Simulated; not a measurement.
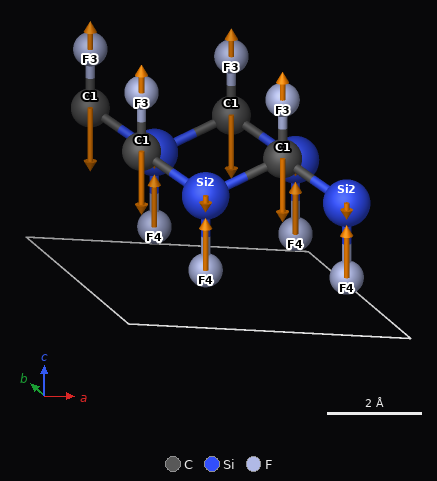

This is a relaxation of a slab of composition SiCF2 (coarse preliminary run). The starting structure is drawn; orange arrows show the displacements (the part carried along by the change of the cell is left out), magnified 20 times.

A ball-and-stick model of the 2 × 2 repeat of the cell, outlined in the plane, without the vacuum, seen slightly off an axis.

All numbers below come from DFT PBE+D3(BJ), scalar-relativistic, plane waves, PAW. (plane-wave cutoff 420 eV; k-point mesh 9 × 9 × 1; occupations gaussian; smearing width 0.1 eV; no spin polarisation; cell and atoms relaxed; force threshold 0.05 eV/Å; at most 80 steps)

### Describe the change and its energy.

The energy falls by 0.349 eV per cell of the calculation in 6 accepted moves (8 points after the start). The largest force component goes from 3.8 to 0.0008 eV/Å. The SCF was repeated twice at an unchanged geometry on a basis and grid sized afresh for the cell, which shifted the energy by 19.5 meV per cell of the calculation at most. The atom that moves furthest relative to the cell and the layer's centre is C1 (0.072 Å along the normal (−c)). By element the largest moves are C 0.072 Å, F 0.059 Å, Si 0.019 Å. In the plane the drawn cell goes a 6.107 → 6.307 Å (+3.3 %), b 6.107 → 6.307 Å (+3.3 %). Near-neighbour distances that change, for instance: C1–F3 1.330 → 1.434 Å, Si2–F4 1.680 → 1.602 Å, C1–Si2 1.870 → 1.908 Å. Among the angles between lasting bonds that change: C1–Si2–F4 109.5° → 107.4°, Si2–C1–F3 109.5° → 107.4°.

A run of the PBE+D3(BJ) cell relaxation behind this (4 atoms in its input) took 66 s of wall time on one thread (processor not recorded). The program was a development build.
